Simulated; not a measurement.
# BrO2 (fluorite type): equation of state with several potentials

How well do these 2 set-ups agree on the equation of state of BrO2 (fluorite type)? Each computes the energy at a row of volumes. Set-ups: unnamed code, hand-made PAW, 1050 eV, 11×11×11 mesh; all-electron LAPW, 11×11×11 mesh.

Level of theory: r2SCAN, no spin polarisation. Program: an electronic-structure code (development builds). All values are calculated. No log is printed, since none was kept. The inputs are rebuilt from the settings on record.

**1. The cell**

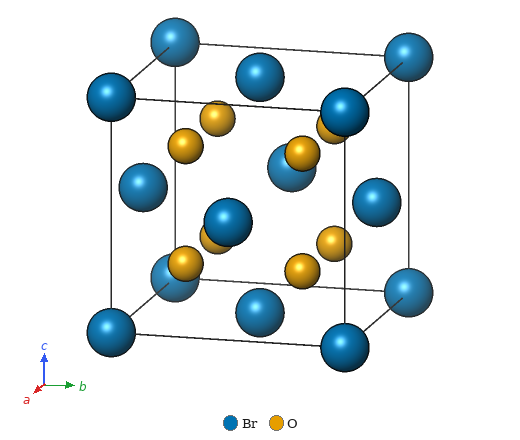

The structure seen slightly off an axis (bromine blue, oxygen amber). The conventional cell is the unit drawn.

```
CELL_PARAMETERS angstrom
0.00000 2.60022 2.60022
2.60022 0.00000 2.60022
2.60022 2.60022 0.00000
ATOMIC_POSITIONS crystal
Br 0.00000 0.00000 0.00000
O 0.25000 0.25000 0.25000
O 0.75000 0.75000 0.75000
```

**2. Hand-made PAW, 1050 eV, 11×11×11 mesh**

The input at 11.720 Å³/atom; the other volumes, 11.35, 12.09, 12.46, 12.83 Å³/atom, scale the cell vectors.

File input.yaml:

```yaml
crystal:
  lattice:
    - [0.0, 2.600224490524, 2.600224490524]
    - [2.600224490524, 0.0, 2.600224490524]
    - [2.600224490524, 2.600224490524, 0.0]
  atoms:
    - { symbol: Br, position: [0, 0, 0] }
    - { symbol: O, position: [0.25, 0.25, 0.25] }
    - { symbol: O, position: [0.75, 0.75, 0.75] }
kpoints:
  mp_grid: { grid: [11, 11, 11] }
hamiltonian:
  xc: r2scan
  pseudopotentials: { kind: paw, source: dft }
scf:
  occupations: { method: fermi_dirac, width: 0.1 }
  convergence: { dr2_threshold: "1e-9 eV" }
  max_iter: 300
output:
  forces: true
  stress: true
basis:
  xc_grid: 2
```

The library behind this input held hand-made PAW files, and the run resolved its cutoff to 1050 eV.

On the command line:

```console
$ dft run input.yaml --threads 1
```

What the runs gave:

```tsv
volume (Å³/atom)	free energy (eV/cell)	from the lowest (meV/atom)	pressure (GPa)	SCF cycles
11.350	-7274.5073	13.14	7.49	8
11.720	-7274.5422	1.51	2.72	8
12.090	-7274.5467	0.00	-1.29	8
12.461	-7274.5257	6.99	-4.66	8
12.831	-7274.4834	21.10	-7.47	8
```

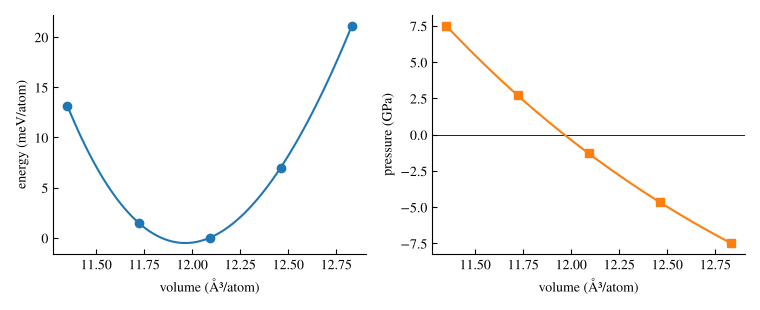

Energy and pressure against volume; lines are the Birch–Murnaghan fit to the energies.

Fit (Birch–Murnaghan, third order): V₀ 11.964 Å³/atom, B₀ 125.9 GPa, B₀′ 4.68.

**3. All-electron LAPW, 11×11×11 mesh**

The input at 11.720 Å³/atom; the other volumes, 11.35, 12.09, 12.46, 12.83 Å³/atom, scale the cell vectors.

input.yaml: that of step 2 with these lines changed.

```diff
@@ -13,3 +13,6 @@
   xc: r2scan
-  pseudopotentials: { kind: paw, source: dft }
+  pseudopotentials:
+    kind: all_electron
+    nuclear_model: point
+    lapw: { basis_error: "0.25 meV" }
 scf:
@@ -21,3 +24 @@
   stress: true
-basis:
-  xc_grid: 2
```

On the command line:

```console
$ dft run input.yaml --threads 2
```

What the runs gave:

```tsv
volume (Å³/atom)	free energy (eV/cell)	from the lowest (meV/atom)	pressure (GPa)	SCF cycles
11.350	-75025.3263	13.10	7.48	9
11.720	-75025.3611	1.49	2.71	9
12.090	-75025.3656	0.00	-1.30	8
12.461	-75025.3446	7.00	-4.66	8
12.831	-75025.3022	21.13	-7.48	8
```

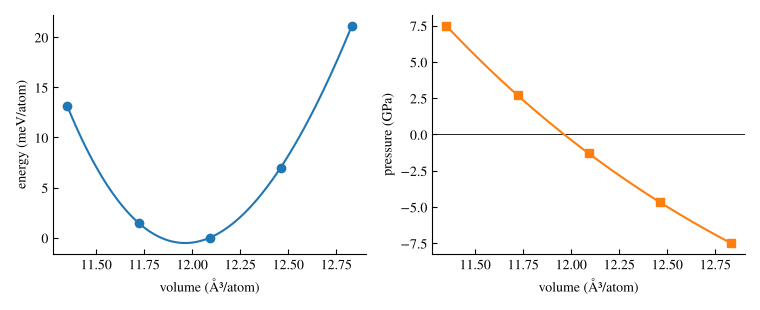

Energy and pressure against volume; lines are the Birch–Murnaghan fit to the energies.

A third-order Birch–Murnaghan fit gives V₀ = 11.963 Å³/atom, B₀ = 125.8 GPa, B₀′ = 4.68.

**4. The set-ups side by side**

```
                                       set-up  V₀ (Å³/atom)  B₀ (GPa)   B₀′  V₀ from the reference (%)
Hand-made PAW, 1050 eV, 11×11×11 mesh        11.964     125.9  4.68                      +0.01
    unnamed, all-electron LAPW, 11×11×11 mesh        11.963     125.8  4.68                  reference
```

What this shows: Against the reference, hand-made PAW, 1050 eV, 11×11×11 mesh is off by +0.01 % in volume. The bulk moduli lie within 0.1 % of it. The functional is one and the same, so what differs is numerical: datasets, cores, basis and, where the labels differ, the mesh. The free energies tabled above have each set-up's own zero; only the curves compare.
